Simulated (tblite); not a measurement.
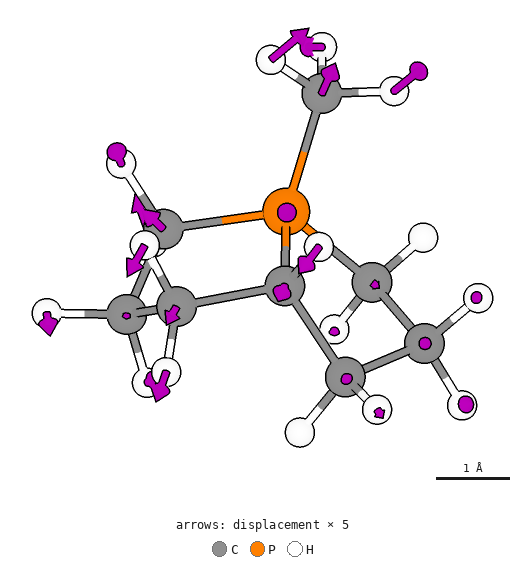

A relaxation of C$_{8}$H$_{16}$P (charge +1). The starting structure is drawn; purple arrows show the displacements, 5 times their true length. The two geometries are superimposed by the best rigid fit.

The picture is a ball-and-stick view, seen at a tilt.

All numbers below come from GFN2-xTB geometry optimisation, gas phase (tblite 0.8.0). 

> Which element moves most?

Hydrogen: up to 0.22 Å, against 0.12 Å for carbon.

> What happened in the run?

The energy falls by 23.7 kJ/mol in 70 geometry steps. An H atom moves most after the best rigid fit: 0.22 Å. Largest moves by element: H 0.22 Å, C 0.12 Å, P 0.08 Å. Some distances before and after: C–P 1.740 → 1.808 Å, C–P 1.755 → 1.821 Å, C–C 1.550 → 1.530 Å, C–C 1.519 → 1.536 Å. Among the angles between lasting bonds that change: C–P–C 109.1° → 116.1°, P–C–C 106.8° → 102.9°, P–C–C 105.4° → 102.1°.
